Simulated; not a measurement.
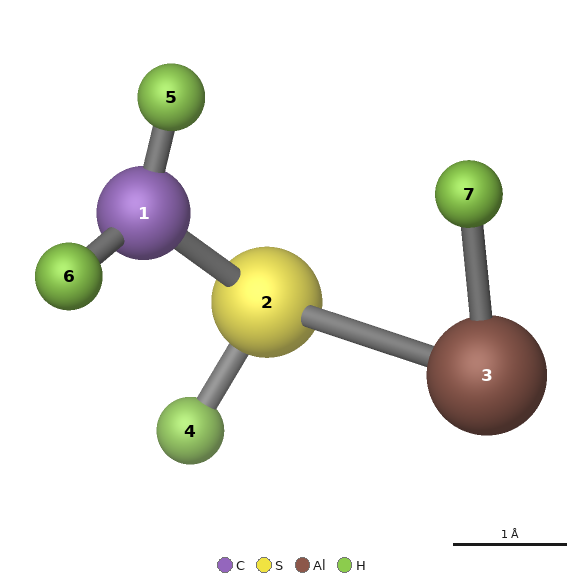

The view is orthographic, and the bar gives the scale. Charge 0, doublet. The geometry was computed by an optimisation with PBE0-D4/def2-TZVP. No frequency run is at hand to confirm it as a minimum.

Reconstruct the coordinates (Å) as seen: x to the right, y up, z towards the viewer, origin at the mean of the atomic positions.

```xyz
7
CH4AlS
C   -1.00   0.50   0.01
S    0.09  -0.29  -1.03
Al   2.04  -0.94   0.50
H   -0.59  -1.43  -1.25
H   -0.76   1.53   0.24
H   -1.67  -0.06   0.65
H    1.88   0.67   0.88
```

Run time: the PBE0-D4/def2-TZVP run behind this (7 atoms in its input) took 43 s of wall time on 2 threads of Arm Neoverse V2. The host was shared, and the program was a development build.
